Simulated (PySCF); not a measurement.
```xyz
16
charge 0, multiplicity 1
N     1.2939    1.8291   -0.7431
Ge    0.7602    0.2231    0.0741
P     2.7521   -1.1327    0.2096
C    -0.7442   -0.5521   -1.0372
C    -1.7321   -0.6952    0.1268
F    -2.9318   -0.0498   -0.2169
C    -0.9808   -0.0209    1.2870
H     0.5711    2.5973   -0.8644
H     2.2621    2.0652   -0.6119
H     2.1851   -1.9724    1.2314
H     2.6100   -1.9318   -0.7852
H    -1.2484    0.0858   -1.7703
H    -0.5896   -1.5657   -1.4086
H    -2.0294   -1.6185    0.5804
H    -1.3906    0.9404    1.5489
H    -0.9015   -0.5867    2.1228
```

Geometry: a frame of a GFN2-xTB molecular-dynamics simulation, not a minimum.

Work out the structure from the coordinates.

It has 16 atoms: 3 carbon, 9 hydrogen, 1 fluorine, 1 germanium, 1 nitrogen and 1 phosphorus (C₃H₉FGeNP). As SMILES it reads `[NH2][Ge@]1([PH2])[CH2][C@H](F)[CH2]1`. Among its groups: C–F bond. Coordination, clear cases only: 1 P trigonal pyramidal.

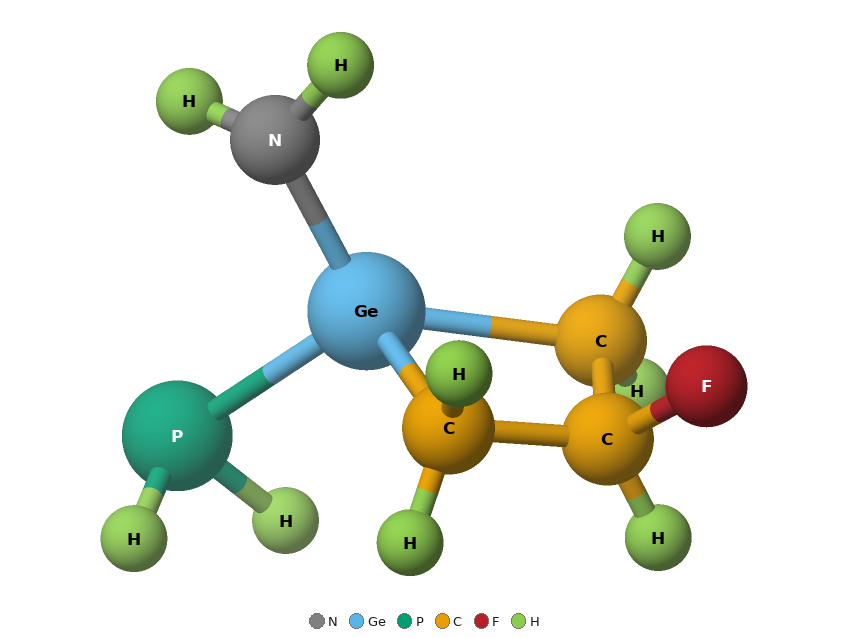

The PBE0/pcSseg-1 NMR shielding run behind this (16 atoms in its input) took 80 s of wall time on one thread (processor not recorded).
